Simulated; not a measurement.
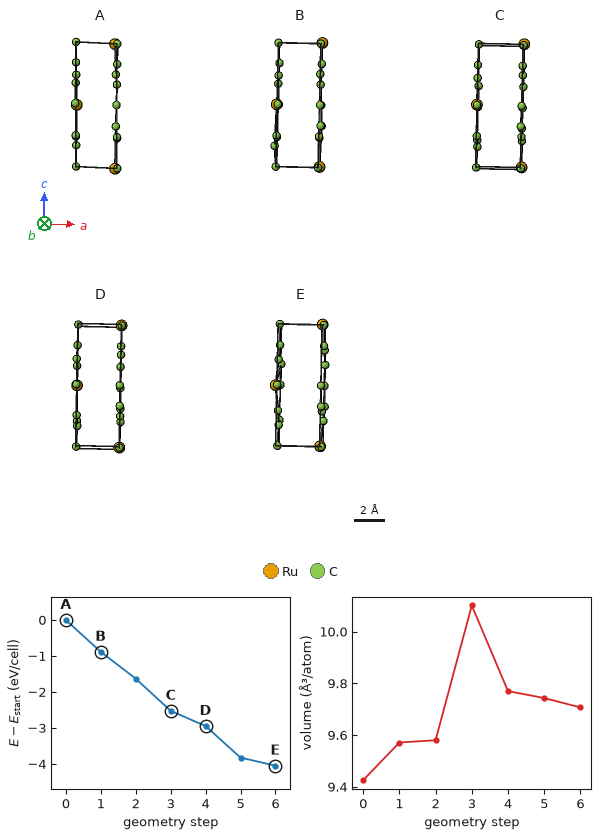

Frames of a relaxation of solid RuC5 (a generated structure, set up in P1) (coarse preliminary run), marked on the history of the run. A ball-and-stick model of the cell of the calculation, seen along the b axis.

These are results of DFT PBE, scalar-relativistic, plane waves, PAW, not measurements.

Input file:
```yaml
crystal:
  lattice:
    - [-0.0408498332, -0.0639057757, 2.7668810819]
    - [4.8956897796, 0.0249540665, -0.0695892138]
    - [0.043221711, 8.3562406423, -0.1885612204]
  atoms:
    - { symbol: Ru, position: [-0.043441655, 0.990705832, -0.0032733733], spin: 0.32 }
    - { symbol: Ru, position: [0.0290424639, 0.5058212516, 0.4949653538], spin: 0.32 }
    - { symbol: C, position: [-0.0076167733, 1.0036172329, 0.5082096793] }
    - { symbol: C, position: [0.0122542898, 0.521107517, 1.0001578985] }
    - { symbol: C, position: [0.0075849215, 0.7553823733, 0.2417066881] }
    - { symbol: C, position: [0.0158525227, 0.2435754222, 0.7372674032] }
    - { symbol: C, position: [0.0038875718, 0.2497102114, 0.2507886255] }
    - { symbol: C, position: [-0.0226857214, 0.745794696, 0.7529700183] }
    - { symbol: C, position: [-0.024205211, -0.0042686842, 0.3368425485] }
    - { symbol: C, position: [0.0100529203, 0.4982527188, 0.8364919649] }
    - { symbol: C, position: [0.0160601192, 0.5042645456, 0.1711528283] }
    - { symbol: C, position: [0.0032145516, -0.0139631166, 0.6727203648] }
basis:
  ecutwfc: 420
kpoints:
  mp_grid: { grid: [8, 4, 4] }
hamiltonian:
  xc: pbe
scf:
  occupations: { method: gaussian, width: 0.2 }
  lower_state_search: "off"
output:
  forces: true
  stress: true
  eigenvalues: true
  populations: true
magnetization:
  spin_polarized: true
relax:
  adjacent_minimum: "off"
  f_tol: 0.025
  max_steps: 60
  cell: { stress_tol: 0.25 }
```

Launched with:
```bash
dft run input.yaml --threads 1 --pin off --max-ram 2560MiB --backend cpu --events-out ev --progress --plain --runs-dir out
```

**Describe the path.**

The run was cut off at its time limit before the relaxation converged, so the last structure is only a point on the way. The largest moves relative to the cell, 0.38 Å, are those of Ru2 and C8. Ru2 goes along [−2 −1 0]. By element the largest moves are Ru 0.38 Å, C 0.37 Å. The drawn cell changes as follows: a 2.768 → 2.949 Å (+6.6 %), b 4.896 → 4.846 Å (−1.0 %), c 8.358 → 8.167 Å (−2.3 %), α 89.4° → 89.8°, β 92.6° → 90.1°, γ 91.7° → 86.3°; the volume changes by +3.0 %. Near-neighbour distances that change, for instance: Ru2–C7 2.404 → 1.935 Å, Ru2–C6 2.388 → 1.932 Å, Ru1–C8 2.379 → 1.938 Å, Ru2–C8 2.479 → 2.900 Å. Bond angles that change, for instance: C9–C7–C11 177.3° → 149.8°, C10–C8–C12 173.2° → 147.3°, C3–C9–C7 118.1° → 92.4°. The space group stays P1 (No. 1). The energy falls by 4.046 eV per cell of the calculation in 6 geometry steps. The largest force component goes from 4.1 to 0.45 eV/Å. The pressure goes from −6.28 to 0.91 GPa. The program noted that the starting moments weren't kept. From step 0 to 1: Ru and C atoms move most (0.19 Å), volume +1.5 %, energy −0.883 eV per cell of the calculation. From step 1 to 3: Ru2 moves most (0.23 Å), volume +5.5 %, energy −1.639 eV per cell of the calculation. From step 3 to 4: Ru and C atoms move most (0.08 Å), volume −3.3 %, energy −0.423 eV per cell of the calculation. From step 4 to 6: C7 moves most (0.31 Å), volume −0.6 %, energy −1.101 eV per cell of the calculation.

The PBE cell relaxation behind this (12 atoms in its input) was stopped at its time limit after 7.7 min of wall time on one thread of Intel Xeon 6975P-C (Granite Rapids), with a peak memory of 0.76 GiB. The host was shared with other jobs. The program was a development build.
